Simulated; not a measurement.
## Single-point calculation, with input and output: La3In

- system: La3In (Pm-3m, 4 atoms in the cell)
- method: DFT, LDA, plane waves, PAW, spin-orbit coupling

The structure was built on a prototype by a generator; it need not be a known phase.

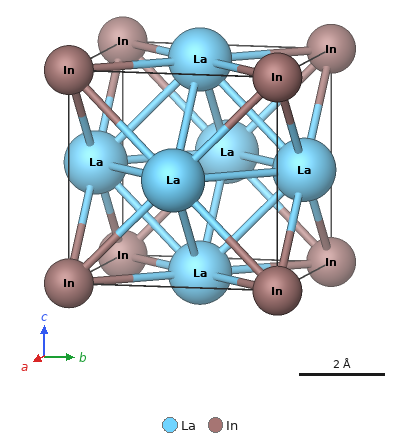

Fig. 1: The input geometry (ball-and-stick view of the cell of the calculation, seen slightly off an axis). Near neighbours in the crystal (not all of them lie inside the picture): La has 4 In at 3.60 Å and 8 La at 3.60 Å; In has 12 La at 3.60 Å.

Input
```yaml
crystal:
  lattice:
    - [5.085402317, 0.0, 0.0]
    - [0.0, 5.085402317, 0.0]
    - [0.0, 0.0, 5.085402317]
  atoms:
    - { symbol: La, position: [0.0, 0.5, 0.5] }
    - { symbol: La, position: [0.5, 0.5, 0.0] }
    - { symbol: La, position: [0.5, 0.0, 0.5] }
    - { symbol: In, position: [0.0, 0.0, 0.0] }
basis:
  ecutwfc: 420
  ecutrho_ratio: 4
kpoints:
  mp_grid: { grid: [6, 6, 6], shift: [0.5, 0.5, 0.5] }
hamiltonian:
  xc: lda
scf:
  occupations: { method: gaussian, width: 0.05 }
  lower_state_search: "off"
output:
  forces: true
  stress: true
  write_density: true
  write_potential: true
  elf: true
  volumetric_format: npy
magnetization:
  noncollinear: true
  spin_orbit: true
```

Run on 8 threads of Arm Neoverse V2, 24 GiB of memory available, shared host.

Run as:
```bash
dft run input.yaml --threads 8 --pin off --max-ram 15360MiB --backend cpu --events-out ev --progress --plain --runs-dir out
```

Log
```
Engine: dft, aarch64-unknown-linux-gnu
Pseudopotentials: kind: paw_fr
Pseudopotential: La, paw_fr, valence charge 11, recommended cutoff 420 eV (normal), La.paw#standard-fr
Pseudopotential: In, paw_fr, valence charge 13, recommended cutoff 420 eV (normal), In.paw#standard-fr
Functional definition: SPW92
  exchange = slater_x
  correlation = pw_c
non-collinear run that drives no moment, with spin-orbit: no starting moment large enough to seed its density (crystal.atoms[].spin), no starting occupations that ask for one, no magnetisation constraint and no magnetic field, so the semilocal B_xc is pinned to zero
Crystal: 4 atoms, lattice volume = 131.515 Å³
Basis set: ecut = 420 eV, 2553 PW (Γ)
Bands: 56, of which v1, the nominal top of the filled ones, is band 46 counted from 1 (45 counted from 0)
Symmetry: 48 space group operations + 48 with time reversal
Magnetic group: BNS 221.93 (UNI 1595), of the structure as read, at distance tolerance 5.1e-5 Å
k-points: 10 of 216
Projection manifold: j_resolved (fully-relativistic pseudo-atomic orbitals)
Non-local potential: La, projectors of the file, l = 0: 3, l = 1: 4, l = 2: 4, l = 3: 6
Non-local potential: In, projectors of the file, l = 0: 2, l = 1: 4, l = 2: 4, l = 3: 4
PAW form: soft (Blöchl's): semilocal exchange-correlation on the pseudo side does not see the compensation charge
PAW frozen core: La, regenerated for the run's functional, and the local potential with it (the file was generated under x = pbe(κ = 0.804, μ = 0.2195149727645171), c = pbe(β = 0.06672455060314922))
PAW frozen core: In, regenerated for the run's functional, and the local potential with it (the file was generated under x = pbe(κ = 0.804, μ = 0.2195149727645171), c = pbe(β = 0.06672455060314922))
PAW one-centre angular grid: La, 590 points (default); XC on 64 Gauss nodes
PAW one-centre angular grid: In, 590 points (default); XC on 64 Gauss nodes
Initial density: superposition of atomic densities (chi_scale 0.1, normalization cell, long waves kept (reshape's long-wave potential 0.00 eV rms))
Initial wavefunctions: pseudopotential atomic-orbital guess
Functional: x = slater, c = lda
SCF iter   1: F=—  HF=-23706.123708 eV  |F-HF|=—  |Δ(HF+E_count)|=         —  Δρ=4.29e-2  dr2=7.58e0  dr2_m=0.00e0 (ungated)  ethr=3.10e-3  |M|=0.00e0 ∫|m|=0.00e0 μB  |m|>n=0.0e0 m-floor=0.0e0 τ_xc=0.0e0  β_m=0.30  ⟨swp⟩=5.2  Hψ=1637  notcnv=0
preconditioner: auto → Resta (q_TF=auto, 2.290 Å⁻¹)  ε∞=4.4  [insulator: Δε(μ)=0.070 eV  Ē_g=11.035 eV  σ=0.050 eV  W_gap=0.60  n_scr=26 (ndim 8)  ℏωp=20.5 eV  f_vac=0.000  D(μ)=3.53/eV (n_scr^D=26)  ε∞_Penn≈4.4]
spin=Noncollinear: Resta preconditioning applied to the charge; magnetization (m_x, m_y, m_z) channels mix plain (no charge-response kernel on spin).
SCF iter   2: F=—  HF=-23704.550794 eV  |F-HF|=—  |Δ(HF+E_count)|=    1.57e0  Δρ=2.30e-2  dr2=2.13e0  dr2_m=0.00e0 (ungated)  ethr=3.10e-3  |M|=0.00e0 ∫|m|=0.00e0 μB  |m|>n=0.0e0 m-floor=0.0e0 τ_xc=0.0e0  β_m=0.46  ⟨swp⟩=3.0  Hψ=501  notcnv=0  defer=32
preconditioner: auto → Kerker (q_TF=auto, 2.290 Å⁻¹)  [metal: Δε(μ)=0.018 eV  Ē_g=11.553 eV  σ=0.050 eV  W_gap=0.20  n_scr=26 (ndim 8)  ℏωp=20.5 eV  f_vac=0.000  D(μ)=7.75/eV (n_scr^D=80)]
spin=Noncollinear: Kerker preconditioning applied to the charge; magnetization (m_x, m_y, m_z) channels mix plain (no charge-response kernel on spin).
SCF iter   3: F=—  HF=-23703.986962 eV  |F-HF|=—  |Δ(HF+E_count)|=   5.64e-1  Δρ=7.12e-3  dr2=5.32e-2  dr2_m=0.00e0 (ungated)  ethr=3.10e-3  |M|=0.00e0 ∫|m|=0.00e0 μB  |m|>n=0.0e0 m-floor=0.0e0 τ_xc=0.0e0  β_m=0.66  ⟨swp⟩=3.2  Hψ=441  notcnv=0  defer=34
SCF iter   4: F=—  HF=-23703.971945 eV  |F-HF|=—  |Δ(HF+E_count)|=   1.50e-2  Δρ=1.92e-3  dr2=4.22e-3  dr2_m=0.00e0 (ungated)  ethr=1.16e-4  |M|=0.00e0 ∫|m|=0.00e0 μB  |m|>n=0.0e0 m-floor=0.0e0 τ_xc=0.0e0  β_m=0.78  ⟨swp⟩=4.1  Hψ=615  notcnv=0  defer=34
SCF iter   5: F=—  HF=-23703.971329 eV  |F-HF|=—  |Δ(HF+E_count)|=   6.16e-4  Δρ=4.16e-4  dr2=2.78e-4  dr2_m=0.00e0 (ungated)  ethr=9.16e-6  |M|=0.00e0 ∫|m|=0.00e0 μB  |m|>n=0.0e0 m-floor=0.0e0 τ_xc=0.0e0  β_m=0.86  ⟨swp⟩=1.9  Hψ=357  notcnv=0  defer=34
SCF iter   6: F=—  HF=-23703.971302 eV  |F-HF|=—  |Δ(HF+E_count)|=   2.75e-5  Δρ=8.57e-5  dr2=1.09e-5  dr2_m=0.00e0 (ungated)  ethr=6.04e-7  |M|=0.00e0 ∫|m|=0.00e0 μB  |m|>n=0.0e0 m-floor=0.0e0 τ_xc=0.0e0  β_m=0.93  ⟨swp⟩=2.3  Hψ=467  notcnv=0  defer=34
SCF iter   7: F=—  HF=-23703.971357 eV  |F-HF|=—  |Δ(HF+E_count)|=   5.47e-5  Δρ=1.43e-5  dr2=3.17e-7  dr2_m=0.00e0 (ungated)  ethr=2.36e-8  |M|=0.00e0 ∫|m|=0.00e0 μB  |m|>n=0.0e0 m-floor=0.0e0 τ_xc=0.0e0  β_m=0.96  ⟨swp⟩=2.0  Hψ=435  notcnv=0  defer=34
SCF iter   8: F=-23703.971357 eV  HF=-23703.971357 eV  |F-HF|=1.57e-8  |Δ(HF+E_count)|=   3.92e-8  Δρ=2.93e-6  dr2=2.76e-8  dr2_m=0.00e0 (ungated)  ethr=2.17e-10  |M|=0.00e0 ∫|m|=0.00e0 μB  |m|>n=0.0e0 m-floor=0.0e0 τ_xc=0.0e0  ⟨swp⟩=23.2  Hψ=2391  notcnv=0
SCF 1 converged in 8 iterations: F = -23703.971357 eV  dr2 = 2.76e-8
  greatest PAW one-centre occupation: 0.980 electrons in one spin orbital (limit 2), on the In atom at site 3 (counted from 0), in its partial waves of l = 2
SCF converged after 8 iterations
Magnetization: |M| = 0.0000 μB,  M = (+0.0000, +0.0000, +0.0000) μB
Absolute magnetization: 0.0000 μB (∫|m|)
  site 0: m = (+0.0000, +0.0000, +0.0000) μB, |m| = 0.0000 μB  (R = 1.48 Å)
  site 1: m = (+0.0000, +0.0000, +0.0000) μB, |m| = 0.0000 μB  (R = 1.48 Å)
  site 2: m = (+0.0000, +0.0000, +0.0000) μB, |m| = 0.0000 μB  (R = 1.48 Å)
  site 3: m = (+0.0000, +0.0000, +0.0000) μB, |m| = 0.0000 μB  (R = 1.48 Å)
Free energy (F): -23703.971357 eV
Harris-Foulkes:  -23703.971357 eV  (|F-HF|=1.57e-8)
Internal energy: -23703.962152 eV  (E = F + TS)
E sigma→0 (E₀):  -23703.966754 eV
Entropy (-TS):   -0.009205 eV (-2.301 meV/atom)
Fermi energy:    11.051978 eV
--- Per-component energies (eV) ---
  E_band       = -140.570570
  E_kinetic    = 823.137491
  E_local      = -2135.395934  (includes V_loc(G=0)·N_el)
  E_nonlocal   = 664.190299
  E_hartree    = 776.763323
  E_xc         = -629.049716
  E_vxc        = -543.826834  (∫ρ·V_xc dr)
  E_paw        = -19761.467021  (= ΣΔE_a)
  E_vpaw       = -502.198844  (= ΣTr[D̂ρ^β])
  E_aug_tail   = 0.000024  (compensation charges beyond the density's cutoff)
  E_ewald      = -3443.404004
  E_core_change = 1.263387  (= ΣΔE_core)
  E_smearing   = -0.009205  (= −TS)
  E_closure    = 0.000000  (closes the sum)
  Σ components = -23703.971357   (vs F -23703.971357, Δ=0.00e0)
--- Forces (eV/Å), atoms counted from 1 ---
  atom   1  La     0.00000000    -0.00000000    -0.00000000
  atom   2  La     0.00000000    -0.00000000     0.00000000
  atom   3  La     0.00000000    -0.00000000     0.00000000
  atom   4  In    -0.00000000    -0.00000000     0.00000000
  max |Σ_I F_I| component: 3.57e-29 eV/Å
--- Stress (GPa, compression-positive) ---
       -4.287635      -0.000000       0.000000
       -0.000000      -4.287635       0.000000
        0.000000       0.000000      -4.287635
  P = ⅓ Tr σ = -4.2876 GPa (-42.876 kbar)
--- Band table (eV; the first three rows and the last of 10) ---
  k-point 0: bands = ["-21.8007", "-21.8007", "-21.5124", "-21.5124", "-21.5124", "-21.5124", "-7.3058", "-7.3058", "-7.2951", "-7.2951", "-6.6813", "-6.6813", "-5.2146", "-5.2146", "-4.8331", "-4.8331", "-4.8205", "-4.8205", "-4.4334", "-4.4334", "-4.0410", "-4.0410", "-3.9730", "-3.9730", "-3.1348", "-3.1348", "-3.1298", "-3.1298", "-2.2786", "-2.2786", "-2.2733", "-2.2733", "-2.2708", "-2.2708", "5.3256", "5.3256", "8.6349", "8.6349", "10.1259", "10.1259", "10.1782", "10.1782", "10.1837", "10.1837", "10.3257", "10.3257", "10.3317", "10.3317", "11.4082", "11.4082", "11.8395", "11.8395", "11.9200", "11.9200", "12.3524", "12.3524"]
  k-point 1: bands = ["-21.7676", "-21.7676", "-21.5466", "-21.5466", "-21.5118", "-21.5118", "-7.2960", "-7.2960", "-7.2249", "-7.2249", "-6.7523", "-6.7523", "-5.1507", "-5.1507", "-4.8326", "-4.8326", "-4.7855", "-4.7855", "-4.4621", "-4.4621", "-4.2102", "-4.2102", "-4.0299", "-4.0299", "-3.1254", "-3.1254", "-3.1172", "-3.1172", "-2.2715", "-2.2715", "-2.2654", "-2.2654", "-2.2610", "-2.2610", "5.6794", "5.6794", "9.0575", "9.0575", "9.6051", "9.6051", "10.0893", "10.0893", "10.4151", "10.4151", "10.5253", "10.5253", "10.6552", "10.6552", "11.4780", "11.4780", "11.8782", "11.8782", "11.9347", "11.9347", "12.3567", "12.3567"]
  k-point 2: bands = ["-21.7179", "-21.7179", "-21.5974", "-21.5974", "-21.5112", "-21.5112", "-7.2889", "-7.2889", "-7.1094", "-7.1094", "-6.8672", "-6.8672", "-5.0968", "-5.0968", "-4.7730", "-4.7730", "-4.7035", "-4.7035", "-4.5291", "-4.5291", "-4.4162", "-4.4162", "-4.1035", "-4.1035", "-3.1128", "-3.1128", "-3.1085", "-3.1085", "-2.2631", "-2.2631", "-2.2564", "-2.2564", "-2.2538", "-2.2538", "6.1431", "6.1431", "8.7930", "8.7930", "9.7782", "9.7782", "10.0849", "10.0849", "10.4294", "10.4294", "10.6035", "10.6035", "11.3889", "11.3889", "11.8198", "11.8198", "12.0764", "12.0764", "12.0975", "12.0975", "12.2077", "12.2077"]
  k-point 9: bands = ["-21.6207", "-21.6207", "-21.5997", "-21.5997", "-21.5997", "-21.5997", "-7.2936", "-7.2936", "-7.1646", "-7.1646", "-7.1422", "-7.1422", "-5.1897", "-5.1897", "-4.9446", "-4.9446", "-4.5261", "-4.5261", "-4.5101", "-4.5101", "-4.0238", "-4.0238", "-3.9833", "-3.9833", "-3.1287", "-3.1287", "-3.1257", "-3.1257", "-2.2766", "-2.2766", "-2.2654", "-2.2654", "-2.2618", "-2.2618", "5.7845", "5.7845", "9.7282", "9.7282", "10.0961", "10.0961", "10.1126", "10.1126", "10.9337", "10.9337", "11.1796", "11.1796", "11.2015", "11.2015", "12.1362", "12.1362", "12.1428", "12.1428", "12.1583", "12.1583", "12.4365", "12.4365"]
```

File rho_z.tsv
```
# z_ang	rho[e/angstrom^3]	m_x[e/angstrom^3]	m_y[e/angstrom^3]	m_z[e/angstrom^3]	m_norm[e/angstrom^3]
# format = dft-planar-average/11
# lattice	5.085402317	0.000000000	0.000000000
# lattice	0.000000000	5.085402317	0.000000000
# lattice	0.000000000	0.000000000	5.085402317
# sites	4
# site	57	0.000000000	2.542701158	2.542701158
# site	57	2.542701158	2.542701158	0.000000000
# site	57	2.542701158	0.000000000	2.542701158
# site	49	0.000000000	0.000000000	0.000000000
0.000000	7.075892e-1	0.000000e0	0.000000e0	0.000000e0	0.000000e0
0.141261	6.750459e-1	0.000000e0	0.000000e0	0.000000e0	0.000000e0
0.282522	5.902330e-1	0.000000e0	0.000000e0	0.000000e0	0.000000e0
0.423784	4.810097e-1	0.000000e0	0.000000e0	0.000000e0	0.000000e0
0.565045	3.727711e-1	0.000000e0	0.000000e0	0.000000e0	0.000000e0
0.706306	2.812812e-1	0.000000e0	0.000000e0	0.000000e0	0.000000e0
0.847567	2.132571e-1	0.000000e0	0.000000e0	0.000000e0	0.000000e0
0.988828	1.686128e-1	0.000000e0	0.000000e0	0.000000e0	0.000000e0
1.130089	1.445117e-1	0.000000e0	0.000000e0	0.000000e0	0.000000e0
1.271351	1.390529e-1	0.000000e0	0.000000e0	0.000000e0	0.000000e0
1.412612	1.524996e-1	0.000000e0	0.000000e0	0.000000e0	0.000000e0
1.553873	1.868280e-1	0.000000e0	0.000000e0	0.000000e0	0.000000e0
1.695134	2.419466e-1	0.000000e0	0.000000e0	0.000000e0	0.000000e0
1.836395	3.101912e-1	0.000000e0	0.000000e0	0.000000e0	0.000000e0
1.977656	3.766535e-1	0.000000e0	0.000000e0	0.000000e0	0.000000e0
2.118918	4.280536e-1	0.000000e0	0.000000e0	0.000000e0	0.000000e0
2.260179	4.606407e-1	0.000000e0	0.000000e0	0.000000e0	0.000000e0
2.401440	4.778499e-1	0.000000e0	0.000000e0	0.000000e0	0.000000e0
2.542701	4.832341e-1	0.000000e0	0.000000e0	0.000000e0	0.000000e0
2.683962	4.778499e-1	0.000000e0	0.000000e0	0.000000e0	0.000000e0
2.825224	4.606407e-1	0.000000e0	0.000000e0	0.000000e0	0.000000e0
2.966485	4.280536e-1	0.000000e0	0.000000e0	0.000000e0	0.000000e0
3.107746	3.766535e-1	0.000000e0	0.000000e0	0.000000e0	0.000000e0
3.249007	3.101912e-1	0.000000e0	0.000000e0	0.000000e0	0.000000e0
3.390268	2.419466e-1	0.000000e0	0.000000e0	0.000000e0	0.000000e0
3.531529	1.868280e-1	0.000000e0	0.000000e0	0.000000e0	0.000000e0
3.672791	1.524996e-1	0.000000e0	0.000000e0	0.000000e0	0.000000e0
3.814052	1.390529e-1	0.000000e0	0.000000e0	0.000000e0	0.000000e0
3.955313	1.445117e-1	0.000000e0	0.000000e0	0.000000e0	0.000000e0
4.096574	1.686128e-1	0.000000e0	0.000000e0	0.000000e0	0.000000e0
4.237835	2.132571e-1	0.000000e0	0.000000e0	0.000000e0	0.000000e0
4.379096	2.812812e-1	0.000000e0	0.000000e0	0.000000e0	0.000000e0
4.520358	3.727711e-1	0.000000e0	0.000000e0	0.000000e0	0.000000e0
4.661619	4.810097e-1	0.000000e0	0.000000e0	0.000000e0	0.000000e0
4.802880	5.902330e-1	0.000000e0	0.000000e0	0.000000e0	0.000000e0
4.944141	6.750459e-1	0.000000e0	0.000000e0	0.000000e0	0.000000e0
```

File v_z.tsv
```
# z_ang	v_es[eV]	v_tot[eV]	b_x[eV]	b_y[eV]	b_z[eV]
# format = dft-planar-average/11
# xc	lda
# density_cutoff_ev	1680
# datasets	La=:simpson_from_first_knot:soft:shift=-2456238	In=:simpson_from_first_knot:soft:shift=-1836754
# lattice	5.085402317	0.000000000	0.000000000
# lattice	0.000000000	5.085402317	0.000000000
# lattice	0.000000000	0.000000000	5.085402317
# sites	4
# site	57	0.000000000	2.542701158	2.542701158
# site	57	2.542701158	2.542701158	0.000000000
# site	57	2.542701158	0.000000000	2.542701158
# site	49	0.000000000	0.000000000	0.000000000
0.000000	1.989730e0	-9.635595e0	0.000000e0	0.000000e0	0.000000e0
0.141261	2.109514e0	-9.433685e0	0.000000e0	0.000000e0	0.000000e0
0.282522	2.571649e0	-8.728385e0	0.000000e0	0.000000e0	0.000000e0
0.423784	3.536322e0	-7.364246e0	0.000000e0	0.000000e0	0.000000e0
0.565045	5.024055e0	-5.348163e0	0.000000e0	0.000000e0	0.000000e0
0.706306	6.835727e0	-2.956339e0	0.000000e0	0.000000e0	0.000000e0
0.847567	8.582687e0	-6.823292e-1	0.000000e0	0.000000e0	0.000000e0
0.988828	9.834307e0	9.662398e-1	0.000000e0	0.000000e0	0.000000e0
1.130089	1.041004e1	1.770090e0	0.000000e0	0.000000e0	0.000000e0
1.271351	1.042857e1	1.823510e0	0.000000e0	0.000000e0	0.000000e0
1.412612	9.932233e0	1.164522e0	0.000000e0	0.000000e0	0.000000e0
1.553873	8.875665e0	-2.275524e-1	0.000000e0	0.000000e0	0.000000e0
1.695134	7.163002e0	-2.399311e0	0.000000e0	0.000000e0	0.000000e0
1.836395	4.977438e0	-5.106745e0	0.000000e0	0.000000e0	0.000000e0
1.977656	2.816052e0	-7.771659e0	0.000000e0	0.000000e0	0.000000e0
2.118918	1.162832e0	-9.825621e0	0.000000e0	0.000000e0	0.000000e0
2.260179	2.357387e-1	-1.101676e1	0.000000e0	0.000000e0	0.000000e0
2.401440	-8.752588e-2	-1.148767e1	0.000000e0	0.000000e0	0.000000e0
2.542701	-1.299031e-1	-1.157960e1	0.000000e0	0.000000e0	0.000000e0
2.683962	-8.752588e-2	-1.148767e1	0.000000e0	0.000000e0	0.000000e0
2.825224	2.357387e-1	-1.101676e1	0.000000e0	0.000000e0	0.000000e0
2.966485	1.162832e0	-9.825621e0	0.000000e0	0.000000e0	0.000000e0
3.107746	2.816052e0	-7.771659e0	0.000000e0	0.000000e0	0.000000e0
3.249007	4.977438e0	-5.106745e0	0.000000e0	0.000000e0	0.000000e0
3.390268	7.163002e0	-2.399311e0	0.000000e0	0.000000e0	0.000000e0
3.531529	8.875665e0	-2.275524e-1	0.000000e0	0.000000e0	0.000000e0
3.672791	9.932233e0	1.164522e0	0.000000e0	0.000000e0	0.000000e0
3.814052	1.042857e1	1.823510e0	0.000000e0	0.000000e0	0.000000e0
3.955313	1.041004e1	1.770090e0	0.000000e0	0.000000e0	0.000000e0
4.096574	9.834307e0	9.662398e-1	0.000000e0	0.000000e0	0.000000e0
4.237835	8.582687e0	-6.823292e-1	0.000000e0	0.000000e0	0.000000e0
4.379096	6.835727e0	-2.956339e0	0.000000e0	0.000000e0	0.000000e0
4.520358	5.024055e0	-5.348163e0	0.000000e0	0.000000e0	0.000000e0
4.661619	3.536322e0	-7.364246e0	0.000000e0	0.000000e0	0.000000e0
4.802880	2.571649e0	-8.728385e0	0.000000e0	0.000000e0	0.000000e0
4.944141	2.109514e0	-9.433685e0	0.000000e0	0.000000e0	0.000000e0
```

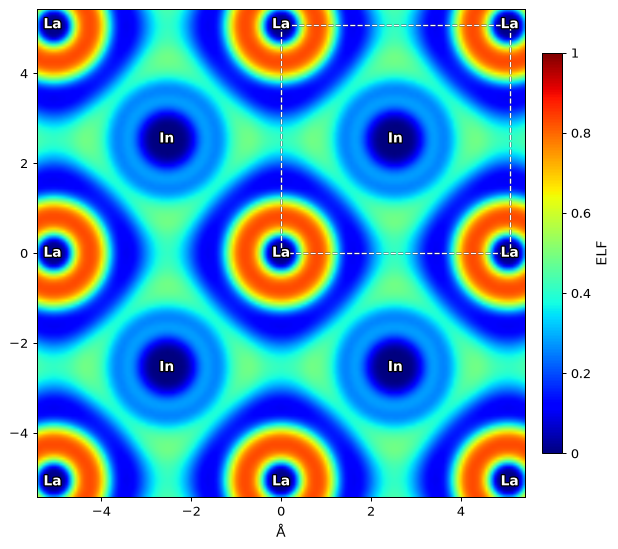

Fig. 2: Electron localisation function on the (010) plane of the conventional cell. Atoms in the plane: La and In. La–In (3.60 Å): the ELF is about 0.25 at the midpoint; no localised pair between them. The strong features right at La lie inside the PAW spheres (semicore, d or f shells) and say nothing about bonding. Core electrons are frozen (PAW), so the fields are smoothed inside the atomic spheres.

Key numbers

| quantity | value |
| --- | --- |
| outcome | converged |
| space group (tolerance 0.01 Å) | Pm-3m (221) |
| electrons treated | 46 |
| free energy | −23703.9714 eV |
| Fermi energy | 11.052 eV |
| net moment of the cell | 0.00 μB |
| integrated absolute moment | 0.00 μB |
| pressure | −4.29 GPa |
| largest force (length of the vector) | under 0.001 eV/Å |
| wall time | 4.3 s (CPU time 29 s) |
| peak memory | 1.5 GiB |

Settings chosen away from the usual ones: hamiltonian.xc = "lda", scf.lower_state_search = "off", kpoints.mp_grid.shift = [0.5, 0.5, 0.5].
